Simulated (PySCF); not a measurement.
C4H7NSi

```yaml
atoms:
  - { symbol: C, position_ang: [2.1478, 0.0984, 0.0850] }
  - { symbol: Si, position_ang: [0.4000, -0.0480, 0.7855] }
  - { symbol: C, position_ang: [-0.8624, -1.1021, -0.1232] }
  - { symbol: C, position_ang: [-1.0339, 0.4133, -0.3970] }
  - { symbol: C, position_ang: [-2.1881, 1.0268, 0.1198] }
  - { symbol: N, position_ang: [-3.1159, 1.5290, 0.5736] }
  - { symbol: H, position_ang: [2.5610, 1.0871, 0.2627] }
  - { symbol: H, position_ang: [2.1614, -0.0835, -0.9858] }
  - { symbol: H, position_ang: [2.8108, -0.6223, 0.5535] }
  - { symbol: H, position_ang: [0.1971, 0.2033, 2.2013] }
  - { symbol: H, position_ang: [-1.6801, -1.5530, 0.4230] }
  - { symbol: H, position_ang: [-0.5962, -1.6921, -0.9902] }
  - { symbol: H, position_ang: [-0.8059, 0.7437, -1.4046] }
```

Geometry: GFN2-xTB.

Computed with PySCF, PBE0/pcSseg-1, SCF density, gas phase, non-relativistic.

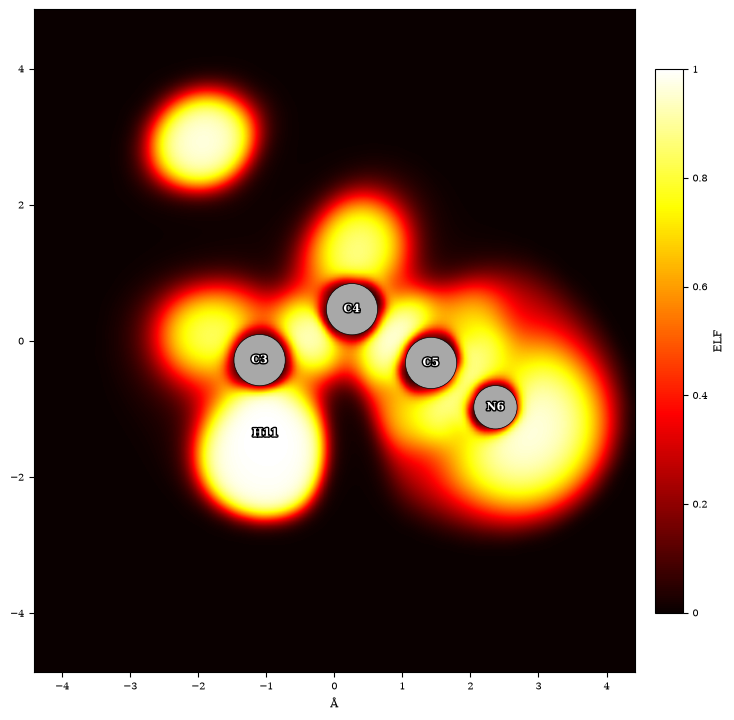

Figure 1. ELF on the plane of atoms C3, C4 and C5. Grey discs cover the atomic cores.

Describe what can be read from this map.

The plane passes through C, N and H nuclei.
C–N (1.15 Å): the ELF peaks at about 0.85 between the atoms: a multiple bond.
C–C (1.41 Å): the ELF peaks at about 0.95 between the atoms (a covalent bond).
C–H (1.08 Å): the ELF climbs to about 1 towards the hydrogen, as it does in any bond to H; an ordinary covalent bond to hydrogen.
C–C (1.55 Å): the ELF peaks at about 0.90 between the atoms: a shared electron pair.
The ELF also peaks beside N6, away from the bonds: lone-pair regions.

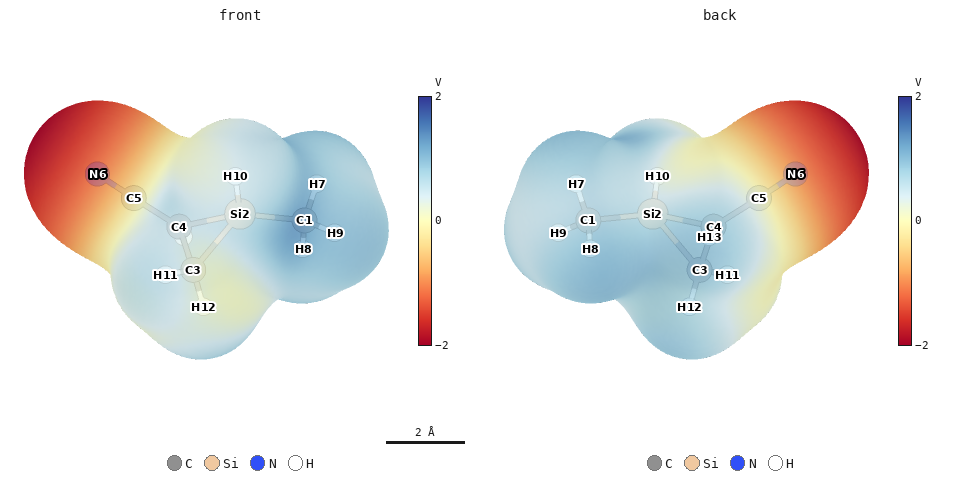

Figure 2. The molecular electrostatic potential painted on the density surface at 0.001 e/bohr³, seen from the front and from behind; red is negative and blue positive.

Where is the surface potential most negative and most positive?

The most negative region (about −1.9 V) lies over N6, the most positive (about +1.2 V) over Si2. N6 is a likely acceptor of a hydrogen bond.

What dipole moment does the calculation give?

Its dipole moment is 5.55 D.

Cost: the PBE0/pcSseg-1 NMR shielding run behind this (13 atoms in its input) took 36 s of wall time on one thread of Arm Neoverse N1, with a peak memory of 0.7 GiB. The host was shared with other jobs.
